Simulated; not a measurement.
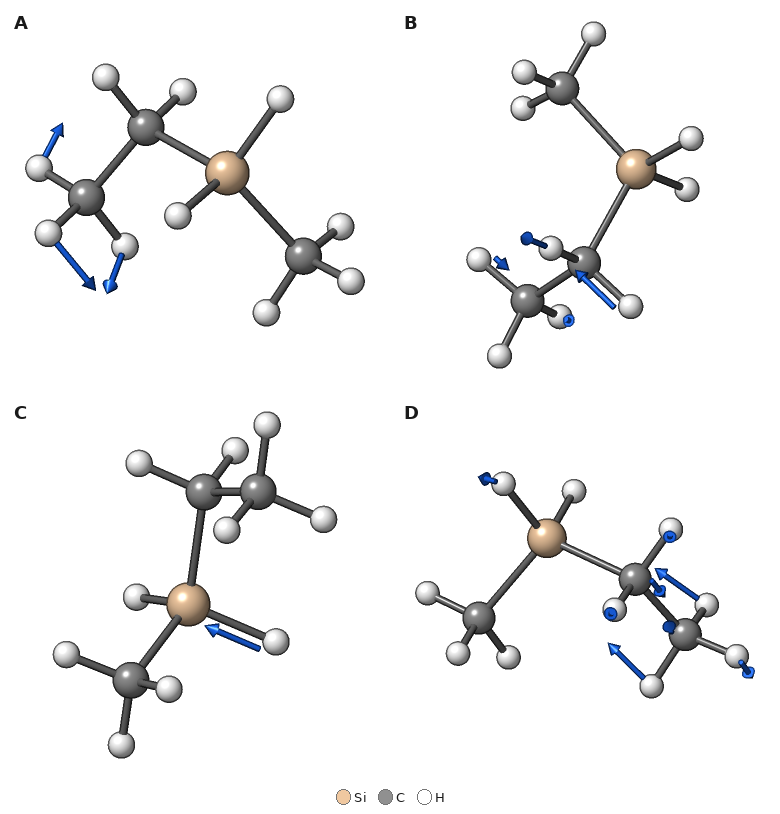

4 normal modes of one molecule or complex, as arrows. Harmonic vibrations computed with RKS PBE0-D4/def2-TZVP at a stationary point of the same level.

### Match the panels to the wavenumbers 1054 cm⁻¹, 1493 cm⁻¹, 2190 cm⁻¹, 3080 cm⁻¹.

A: 1493 cm⁻¹, H–C–H bending
B: 3080 cm⁻¹, out-of-phase stretching of 2 C–H bonds
C: 2190 cm⁻¹, Si–H stretching
D: 1054 cm⁻¹

Time and hardware: the PBE0-D4/def2-TZVP vibrational analysis behind this (14 atoms in its input) took 2.3 min on 4 threads of Arm Neoverse V2. The host was shared, and the program was a development build.
